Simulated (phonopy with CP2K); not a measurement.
# Atomic motion in the optical modes of Y₂CF₂

A single layer of Y₂CF₂ with a hexagonal cell, 4.9 Å from its lowest to its highest nuclei. Drawn are two of the zone-centre modes. The arrows give direction and relative size of each atom's displacement. Modes computed with LDA in CP2K and phonopy by finite displacements in a 1 × 1 × 1 supercell (9 × 9 × 1 k-points for the unit cell).

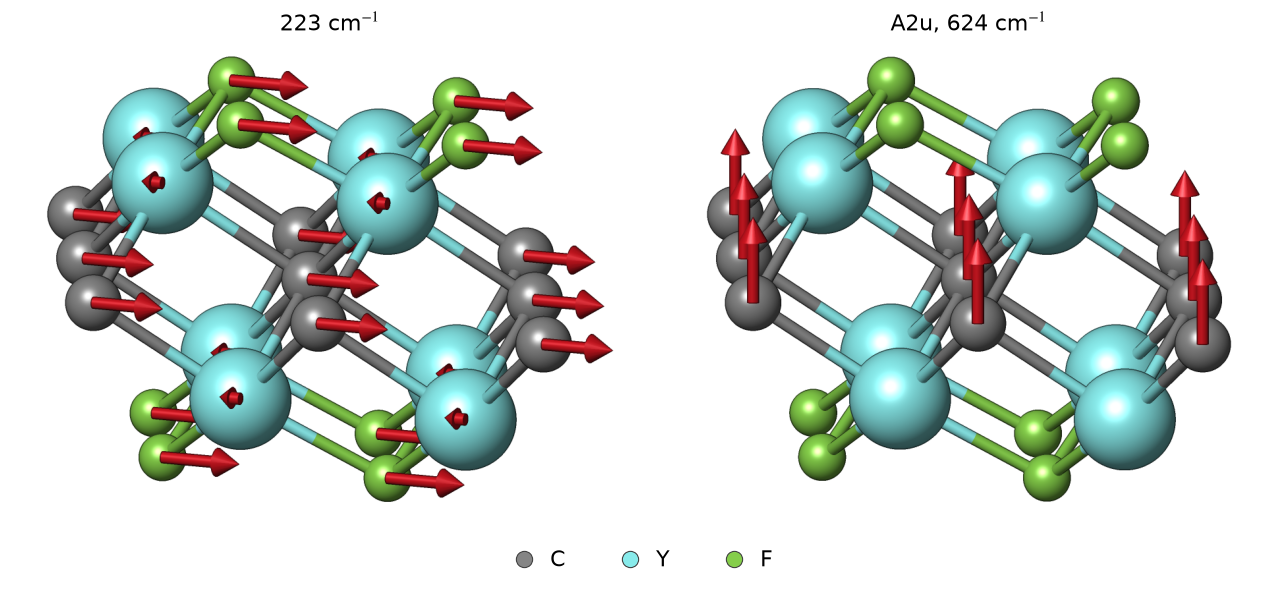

- The mode at 223 cm⁻¹ is twofold, so the motion can also point elsewhere; in it F has 62 % of the kinetic energy.
- The A2u mode at 624 cm⁻¹: C has 94 % of the kinetic energy.

Run time: 9.8 min on 2 threads of Arm Neoverse V1, shared host (CP2K, forces on displaced supercells, LDA, Y2CF2, 5 atoms, k-mesh 9×9×1, basis DZVP-MOLOPT-SR-GTH, supercell 1×1×1).
